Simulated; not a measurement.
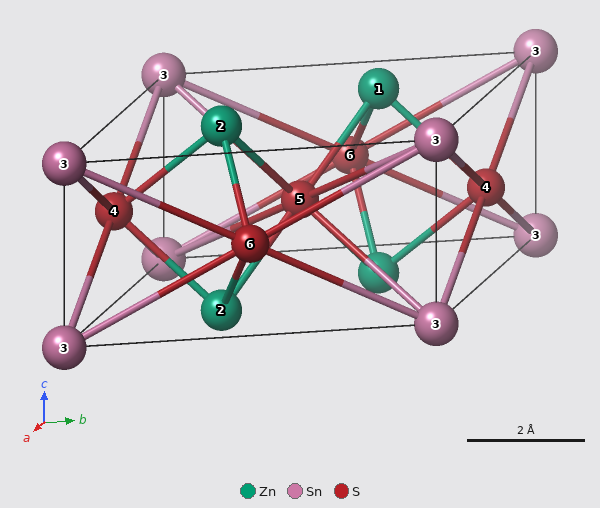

Figure 1. The starting structure (ball-and-stick view of the cell of the calculation, seen slightly off an axis; atoms are numbered from 1 in the order of the input). An atom can appear more than once, as a periodic image.

# Zn$_{2}$SnS$_{3}$: geometry relaxation (part 1 of 2)

- system: Zn$_{2}$SnS$_{3}$ (P6/mmm, 6 atoms in the cell)
- method: DFT PBE, scalar-relativistic, plane waves, PAW, no spin polarisation

The structure was made by swapping elements on the sites of another compound; it need not be a known phase. It belongs to a series of runs on one base structure; here: ScCo3B2 type (P6/mmm, No. 191). Figures and captions count atoms from 1; the log counts them from 0 in places.

### What the program printed
```
Engine: dft, aarch64-unknown-linux-gnu
Pseudopotentials: kind: paw
Pseudopotential: Zn, paw, valence charge 12, recommended cutoff 420 eV (normal), Zn.paw
Pseudopotential: Sn, paw, valence charge 14, recommended cutoff 420 eV (normal), Sn.paw
Pseudopotential: S, paw, valence charge 6, recommended cutoff 420 eV (normal), S.paw
Functional definition: PBE
  parameter kappa = 0.804
  parameter beta = 0.06672455060314922
  exchange = pbe_x(kappa = kappa, mu = beta*pi^2/3)
  correlation = pbe_c(beta = beta)
Crystal: 6 atoms, lattice volume = 123.417 Å³
Basis set: ecut = 420 eV, 2435 PW (Γ), exchange–correlation on 90×90×48 points (8 copies of the dense FFT grid, shifted against one another)
Bands: 34, of which v1, the nominal top of the filled ones, is band 28 counted from 1 (27 counted from 0)
Symmetry: 24 space group operations
Space group: P6/mmm (ITA 191), of the structure as read, at distance tolerance 5.0e-5 Å
k-points: 49 of 432
Non-local potential: Zn, projectors of the file, l = 0: 2, l = 1: 2, l = 2: 3, l = 3: 1
Non-local potential: Sn, projectors of the file, l = 0: 2, l = 1: 2, l = 2: 2, l = 3: 2
Non-local potential: S, projectors of the file, l = 0: 2, l = 1: 2, l = 2: 2
PAW form: soft (Blöchl's): semilocal exchange-correlation on the pseudo side does not see the compensation charge
PAW one-centre angular grid: Zn, 590 points (default); XC on 64 Gauss nodes
PAW one-centre angular grid: Sn, 590 points (default); XC on 64 Gauss nodes
PAW one-centre angular grid: S, 110 points (default); XC on 64 Gauss nodes
Initial density: superposition of atomic densities (neutral atoms: chi_scale 0, normalization atom), corrected by the library's trained network
Initial wavefunctions: pseudopotential atomic-orbital guess
Functional: x = pbe(κ = 0.804, μ = 0.2195149727645171), c = pbe(β = 0.06672455060314922)
SCF iter   1: F=—  HF=-15368.316838 eV  |F-HF|=—  |Δ(HF+E_count)|=         —  Δρ=3.64e-3  dr2=2.06e-2  ethr=1.77e-3  ⟨swp⟩=7.2  Hψ=7893  notcnv=0
preconditioner: auto → Kerker (q_TF=auto, 2.392 Å⁻¹)  [metal: Δε(μ)=0.005 eV  Ē_g=11.601 eV  σ=0.100 eV  W_gap=0.03  n_scr=32 (ndim 8)  ℏωp=25.0 eV  f_vac=0.000  D(μ)=5.01/eV (n_scr^D=44)]
SCF iter   2: F=—  HF=-15368.313309 eV  |F-HF|=—  |Δ(HF+E_count)|=   3.53e-3  Δρ=1.83e-3  dr2=6.16e-3  ethr=3.67e-5  ⟨swp⟩=1.6  Hψ=2560  notcnv=0
SCF iter   3: F=—  HF=-15368.312470 eV  |F-HF|=—  |Δ(HF+E_count)|=   8.39e-4  Δρ=1.00e-3  dr2=1.13e-3  ethr=1.10e-5  ⟨swp⟩=2.5  Hψ=2913  notcnv=0
SCF iter   4: F=—  HF=-15368.312003 eV  |F-HF|=—  |Δ(HF+E_count)|=   4.67e-4  Δρ=3.09e-4  dr2=1.24e-4  ethr=2.03e-6  ⟨swp⟩=2.0  Hψ=2463  notcnv=0  defer=1
SCF iter   5: F=—  HF=-15368.312008 eV  |F-HF|=—  |Δ(HF+E_count)|=   5.11e-6  Δρ=1.18e-4  dr2=2.69e-5  ethr=2.21e-7  ⟨swp⟩=2.9  Hψ=2987  notcnv=0  defer=1
SCF iter   6: F=—  HF=-15368.312107 eV  |F-HF|=—  |Δ(HF+E_count)|=   9.90e-5  Δρ=3.73e-5  dr2=2.53e-6  ethr=4.80e-8  ⟨swp⟩=2.1  Hψ=2858  notcnv=0  defer=1
SCF iter   7: F=—  HF=-15368.312107 eV  |F-HF|=—  |Δ(HF+E_count)|=   3.31e-7  Δρ=1.34e-5  dr2=2.43e-7  ethr=4.52e-9  ⟨swp⟩=2.0  Hψ=2453  notcnv=0  defer=1
SCF iter   8: F=-15368.312107 eV  HF=-15368.312107 eV  |F-HF|=5.05e-9  |Δ(HF+E_count)|=   7.18e-8  Δρ=3.79e-6  dr2=1.86e-8  ethr=1.79e-10  ⟨swp⟩=8.3  Hψ=7715  notcnv=0
SCF 1 converged in 8 iterations: F = -15368.312107 eV  dr2 = 1.86e-8
  greatest PAW one-centre occupation: 0.992 electrons in one spin orbital (limit 2), on the Sn atom at site 2 (counted from 0), in its partial waves of l = 2
relax step   1: F+E_penalty+E_count = -15368.31210743 eV  Δ(F+E_penalty+E_count) = +0.000e0 eV  max|allowed force component| = 6.939e-17 eV/Å  Δτ_max = 0.0000 Å  P = +0.062 GPa  Ω = 123.417 Å³  (8 SCF iters, dr2 threshold 1.00e-7 eV, accepted)
Crystal: 6 atoms, lattice volume = 123.544 Å³
Initial density: handed on by an earlier stage of this run
Initial wavefunctions: those handed on with the density
iter 1 solved again at ethr=2.68e-7 eV; its pass at ethr=3.10e-3 eV (dr2=1.50e-4 eV) is discarded
SCF iter   1: F=—  HF=-15368.312186 eV  |F-HF|=—  |Δ(HF+E_count)|=         —  Δρ=3.22e-4  dr2=1.24e-4  ethr=2.68e-7  ⟨swp⟩=2.0  Hψ=7848  notcnv=0
preconditioner: auto → Kerker (q_TF=auto, 2.391 Å⁻¹)  [metal: Δε(μ)=0.007 eV  Ē_g=11.618 eV  σ=0.100 eV  W_gap=0.04  n_scr=32 (ndim 8)  ℏωp=25.0 eV  f_vac=0.000  D(μ)=5.26/eV (n_scr^D=44)]
SCF iter   2: F=—  HF=-15368.312167 eV  |F-HF|=—  |Δ(HF+E_count)|=   1.87e-5  Δρ=1.48e-4  dr2=3.07e-5  ethr=2.21e-7  ⟨swp⟩=1.0  Hψ=1666  notcnv=0
SCF iter   3: F=—  HF=-15368.312249 eV  |F-HF|=—  |Δ(HF+E_count)|=   8.19e-5  Δρ=2.61e-5  dr2=1.09e-6  ethr=5.48e-8  ⟨swp⟩=2.0  Hψ=2796  notcnv=0
SCF iter   4: F=—  HF=-15368.312249 eV  |F-HF|=—  |Δ(HF+E_count)|=   2.88e-7  Δρ=1.30e-5  dr2=2.37e-7  ethr=1.95e-9  ⟨swp⟩=2.0  Hψ=2338  notcnv=0
iter 5 did not close the SCF: its close was put off for the readings that it lacked (scf_convergence_deferred on its scf_iter line)
SCF iter   5: F=-15368.312249 eV  HF=-15368.312249 eV  |F-HF|=1.64e-9  |Δ(HF+E_count)|=   1.20e-9  Δρ=3.85e-6  dr2=1.26e-8  ethr=4.23e-10  ⟨swp⟩=2.1  Hψ=2763  notcnv=0
SCF iter   6: F=-15368.312249 eV  HF=-15368.312249 eV  |F-HF|=1.49e-10  |Δ(HF+E_count)|=  3.98e-10  Δρ=7.75e-7  dr2=1.40e-9  ethr=2.26e-11  ⟨swp⟩=2.1  Hψ=5835  notcnv=0
SCF 2 converged in 6 iterations: F = -15368.312249 eV  dr2 = 1.40e-9
relax step   2: F+E_penalty+E_count = -15368.31224861 eV  Δ(F+E_penalty+E_count) = -1.412e-4 eV  max|allowed force component| = 8.789e-17 eV/Å  Δτ_max = 0.0000 Å  P = +0.024 GPa  Ω = 123.544 Å³  energy of the carried Pulay correction = -3.839e-5 eV  (6 SCF iters, dr2 threshold 3.23e-8 eV, accepted)
Crystal: 6 atoms, lattice volume = 123.688 Å³
iter 1 solved again at ethr=6.83e-7 eV; its pass at ethr=3.10e-3 eV (dr2=3.82e-4 eV) is discarded
SCF iter   1: F=—  HF=-15368.312285 eV  |F-HF|=—  |Δ(HF+E_count)|=         —  Δρ=5.12e-4  dr2=3.16e-4  ethr=6.83e-7  ⟨swp⟩=2.0  Hψ=7858  notcnv=0
preconditioner: auto → Kerker (q_TF=auto, 2.391 Å⁻¹)  [metal: Δε(μ)=0.007 eV  Ē_g=11.616 eV  σ=0.100 eV  W_gap=0.04  n_scr=32 (ndim 8)  ℏωp=25.0 eV  f_vac=0.000  D(μ)=5.14/eV (n_scr^D=44)]
SCF iter   2: F=—  HF=-15368.312235 eV  |F-HF|=—  |Δ(HF+E_count)|=   5.02e-5  Δρ=2.36e-4  dr2=7.90e-5  ethr=5.65e-7  ⟨swp⟩=1.0  Hψ=1666  notcnv=0
SCF iter   3: F=—  HF=-15368.312306 eV  |F-HF|=—  |Δ(HF+E_count)|=   7.03e-5  Δρ=4.06e-5  dr2=2.63e-6  ethr=1.41e-7  ⟨swp⟩=2.0  Hψ=2795  notcnv=0
SCF iter   4: F=—  HF=-15368.312305 eV  |F-HF|=—  |Δ(HF+E_count)|=   9.00e-7  Δρ=2.07e-5  dr2=5.58e-7  ethr=4.70e-9  ⟨swp⟩=2.0  Hψ=2359  notcnv=0
SCF iter   5: F=—  HF=-15368.312305 eV  |F-HF|=—  |Δ(HF+E_count)|=   1.31e-8  Δρ=6.22e-6  dr2=3.26e-8  ethr=9.96e-10  ⟨swp⟩=2.9  Hψ=2855  notcnv=0
SCF iter   6: F=-15368.312305 eV  HF=-15368.312305 eV  |F-HF|=2.95e-10  |Δ(HF+E_count)|=  9.04e-10  Δρ=1.25e-6  dr2=3.32e-9  ethr=1.48e-11  ⟨swp⟩=4.3  Hψ=5827  notcnv=0
SCF 3 converged in 6 iterations: F = -15368.312305 eV  dr2 = 3.32e-9
relax step   3: F+E_penalty+E_count = -15368.31230464 eV  Δ(F+E_penalty+E_count) = -5.603e-5 eV  max|allowed force component| = 7.286e-17 eV/Å  Δτ_max = 0.0000 Å  P = -0.007 GPa  Ω = 123.688 Å³  energy of the carried Pulay correction = -8.106e-5 eV  (6 SCF iters, dr2 threshold 8.30e-9 eV, accepted)
Initial wavefunctions: pseudopotential atomic-orbital guess (no wavefunctions were taken with the density)
iter 1 solved again at ethr=1.43e-7 eV; its pass at ethr=3.10e-3 eV (dr2=8.02e-5 eV) is discarded
SCF iter   1: F=—  HF=-15368.312252 eV  |F-HF|=—  |Δ(HF+E_count)|=         —  Δρ=5.82e-5  dr2=1.02e-7  ethr=1.43e-7  ⟨swp⟩=3.0  Hψ=11996  notcnv=0
preconditioner: auto → Kerker (q_TF=auto, 2.391 Å⁻¹)  [metal: Δε(μ)=0.005 eV  Ē_g=11.617 eV  σ=0.100 eV  W_gap=0.03  n_scr=32 (ndim 8)  ℏωp=25.0 eV  f_vac=0.000  D(μ)=5.18/eV (n_scr^D=44)]
SCF iter   2: F=—  HF=-15368.312373 eV  |F-HF|=—  |Δ(HF+E_count)|=   1.20e-4  Δρ=2.97e-5  dr2=3.45e-8  ethr=1.82e-10  ⟨swp⟩=2.4  Hψ=3105  notcnv=0
SCF iter   3: F=—  HF=-15368.312384 eV  |F-HF|=—  |Δ(HF+E_count)|=   1.14e-5  Δρ=4.97e-6  dr2=2.54e-9  ethr=6.17e-11  ⟨swp⟩=2.0  Hψ=2613  notcnv=0
SCF iter   4: F=—  HF=-15368.312384 eV  |F-HF|=—  |Δ(HF+E_count)|=   2.95e-7  Δρ=6.15e-7  dr2=3.57e-10  ethr=4.54e-12  ⟨swp⟩=2.0  Hψ=2636  notcnv=0
SCF iter   5: F=—  HF=-15368.312384 eV  |F-HF|=—  |Δ(HF+E_count)|=  1.33e-10  Δρ=2.81e-7  dr2=1.27e-10  ethr=1.00e-12  ⟨swp⟩=2.0  Hψ=2170  notcnv=0
SCF iter   6: F=-15368.312384 eV  HF=-15368.312384 eV  |F-HF|=3.64e-12  |Δ(HF+E_count)|=  1.36e-10  Δρ=1.08e-7  dr2=2.67e-11  ethr=1.00e-12  ⟨swp⟩=4.5  Hψ=6003  notcnv=0
SCF 4 converged in 6 iterations: F = -15368.312384 eV  dr2 = 2.67e-11
relax step   4: F+E_penalty+E_count = -15368.31238442 eV  Δ(F+E_penalty+E_count) = -7.978e-5 eV  max|allowed force component| = 7.286e-17 eV/Å  Δτ_max = 0.0000 Å  P = -0.007 GPa  Ω = 123.688 Å³  stress off target by 7.70e-3 GPa  SCF on the basis re-selected at this cell (its energy is not comparable with the rows above)  (6 SCF iters)
```

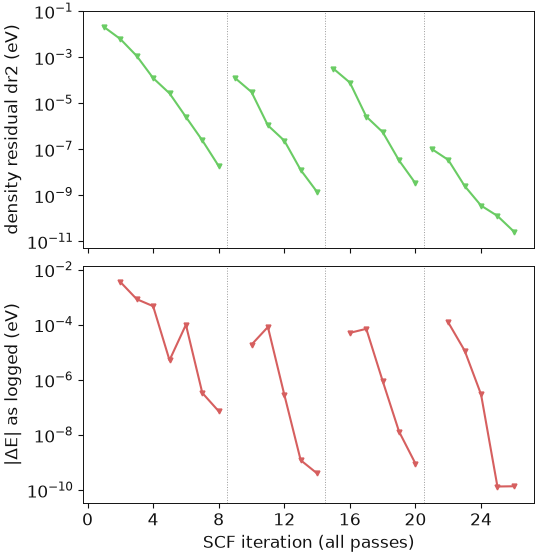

Figure 2. Convergence of the self-consistent field: density residual dr2 and size of the energy change against the SCF iteration. The dotted lines part the SCF passes of the relaxation: geometry steps, rejected trials and re-solves on a re-selected basis. The passes take 8, 6, 6 and 6 iterations.

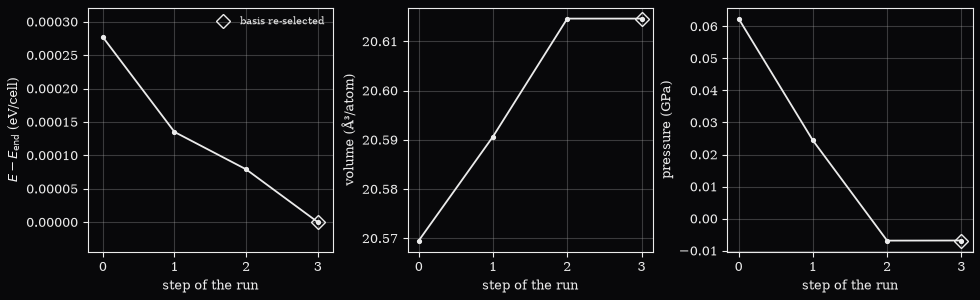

Figure 3. Progress of the relaxation, step by step (the first geometry is step 0 here and step 1 in the log). The atoms keep their places relative to the cell (all moves are under 0.005 Å). After 2 geometry steps the energy has fallen by 0.2 meV per cell of the calculation. All forces vanish by symmetry, so only the cell relaxes. Pressure: 0.06 GPa at the start and −0.01 GPa at the end. A last SCF at the same geometry on a re-selected plane-wave basis shifts the energy by −0.1 meV per cell of the calculation.

Timing: the PBE cell relaxation behind this (6 atoms in its input) took 54 s (wall time) on one thread of Arm Neoverse V1, with a peak memory of 0.49 GiB. The command was `dft run input.yaml --threads 1 --pin off --max-ram 2560MiB --backend cpu --events-out ev --progress --plain --runs-dir out`. The host was shared with other jobs. The program was a development build.
